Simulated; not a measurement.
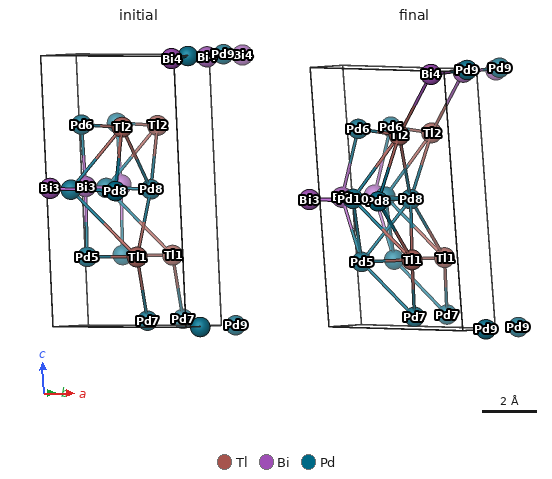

The structure of crystalline TlBiPd3 (a generated structure, set up in P1) (coarse preliminary run) before (left) and after (right) a relaxation, at one scale.

Style: ball-and-stick. Shown: the cell of the calculation, repeated 1 × 2 × 1 with one cell outlined, from a free direction.

Computed with DFT PBE, scalar-relativistic, plane waves, PAW. Settings: plane-wave cutoff 420 eV; k-point mesh 4 × 4 × 2; occupations gaussian; smearing width 0.2 eV; no spin polarisation; cell and atoms relaxed; force threshold 0.025 eV/Å; at most 60 steps.

> Describe what moved and what it gained.

The run was cut off at its time limit before the relaxation converged, so the last structure is only a point on the way. The largest move relative to the cell is that of Bi3, 0.61 Å roughly along [−3 1 −1]. Largest moves by element: Bi 0.61 Å, Pd 0.54 Å, Tl 0.32 Å. The volume changes by −7.3 %, with a 5.135 → 5.184 Å (+1.0 %), b 5.211 → 5.015 Å (−3.8 %), c 10.126 → 9.704 Å (−4.2 %), α 89.8° → 89.3°, β 92.7° → 95.8°, γ 90.1° → 91.5°. Among the contacts that change: Pd7–Pd9 3.561 → 2.702 Å, Tl2–Bi4 4.553 → 3.712 Å, Pd5–Pd9 3.687 → 2.895 Å, Pd6–Pd9 3.719 → 2.985 Å. New bonds form: Pd7–Pd9 (3.56 → 2.70 Å). Bond angles that change, for instance: Bi3–Pd6–Bi4 172.4° → 126.4°, Pd5–Bi4–Pd6 168.4° → 124.4°, Bi3–Pd5–Bi4 173.0° → 131.3°. The space group stays P1 (No. 1). The energy falls by 387 meV per atom in 4 geometry steps. Largest force component: 4 eV/Å at the start, 1.1 eV/Å at the end. The pressure goes from 2.74 to −0.62 GPa. The run took 5.3 min on 1 thread of Arm Neoverse V2 (shared host), peak memory 0.71 GiB.
